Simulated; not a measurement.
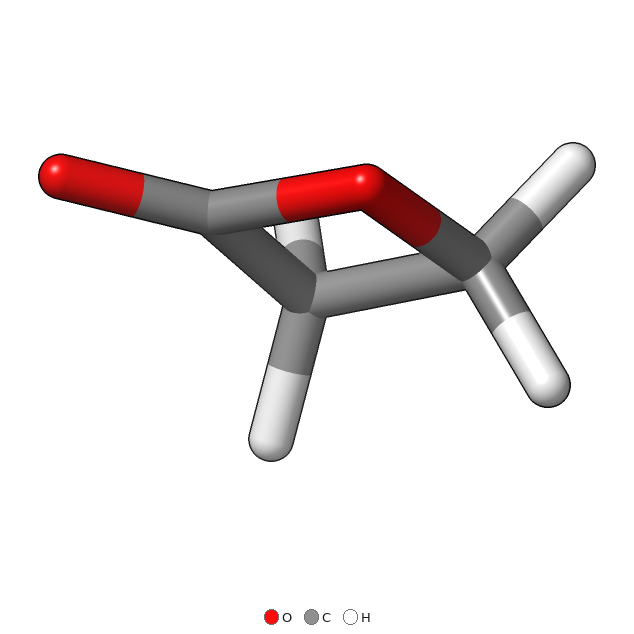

The picture shows a molecular structure as a stick model.

The computed structure is the end point of a PBE0-D4/def2-TZVP optimisation.

Description:

It has 9 atoms: 3 carbon, 4 hydrogen and 2 oxygen (C₃H₄O₂). Its SMILES string is `O=C1CCO1`. Independent rings (smallest set): 1 of 4 members. Among its groups: ester. This geometry has Cs symmetry. Coordination, clear cases only: 1 O bent.

The parts below concern this one geometry. Atoms keep their numbers from picture to picture.

## Dipole moment

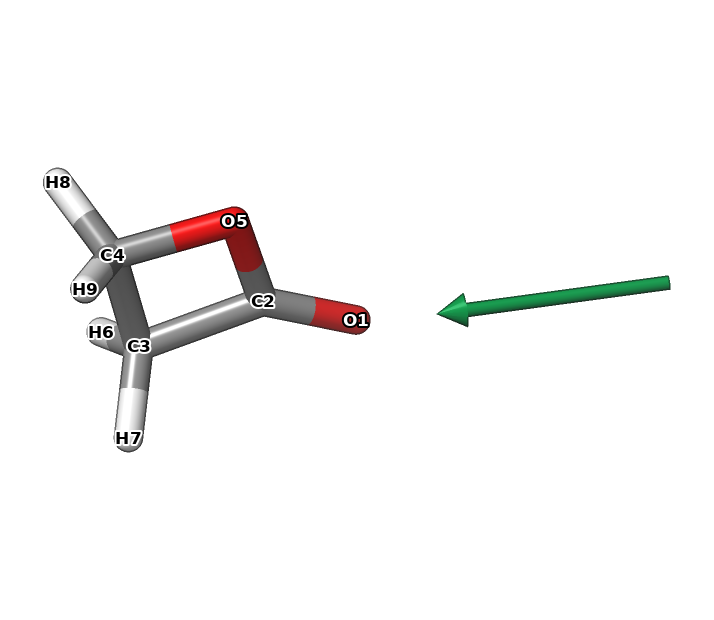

The arrow beside the molecule shows the direction of the dipole moment, from the negative to the positive end (its length means nothing). Method: RKS r2SCAN-D4/def2-TZVPP.

Estimate the dipole moment.

Answer. 4.15 D; it points from the side of O1 to the side of H8, H9 (the outermost atoms at the two ends).

## Vibrations

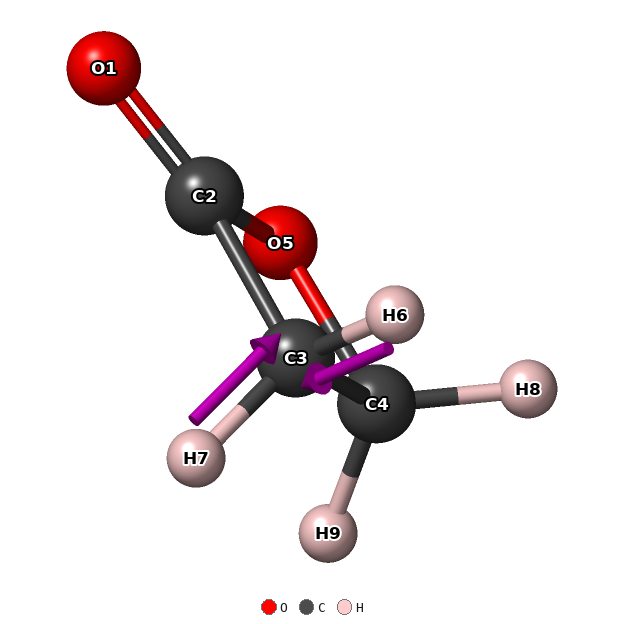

The arrows show one normal mode. Harmonic vibrations computed with RKS PBE0-D4/def2-TZVP at a stationary point of the same level.

Describe the motion.

Answer. Mostly in-phase stretching of 2 C–H bonds.

At what wavenumber does it lie?

Answer. 3114 cm⁻¹; it is mode 19 of 21 counted from the lowest.

## Charges

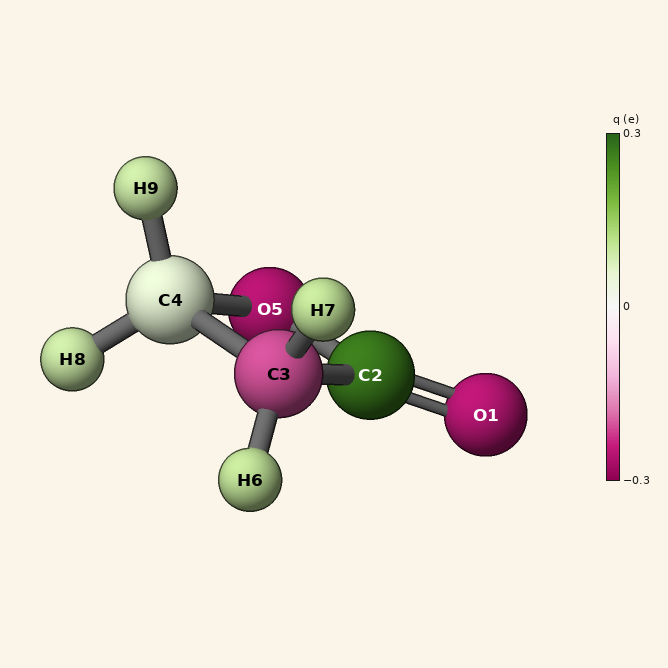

Atoms are coloured by their Mulliken charges. Level of theory: RKS B3LYP-D4/def2-TZVPP.

Give the Mulliken charges atom by atom.

```json
{"atom": "O1", "value (e)": "−0.25"}
{"atom": "C2", "value (e)": "0.27"}
{"atom": "C3", "value (e)": "−0.20"}
{"atom": "C4", "value (e)": "0.05"}
{"atom": "O5", "value (e)": "−0.25"}
{"atom": "H6", "value (e)": "0.10"}
{"atom": "H7", "value (e)": "0.10"}
{"atom": "H8", "value (e)": "0.09"}
{"atom": "H9", "value (e)": "0.09"}
```

Mulliken values depend strongly on the basis set and can even reverse the polarity of a bond.

Wall-clock times with 9 atoms in the input: B3LYP-D4/def2-TZVPP single point, 2.5 s; r2SCAN-D4/def2-TZVPP single point, 3.2 s; PBE0-D4/def2-TZVP relaxation, 13 s; PBE0-D4/def2-TZVP vibrational analysis, 71 s. They ran on 4 threads of Arm Neoverse V1. Launch command: `dft run in.yaml --threads 4 --pin off --events-out ev --progress --plain --max-ram 10444MiB`. Each time covers all that its run computed. The hosts were shared, so the times are rough. The program was a development build.
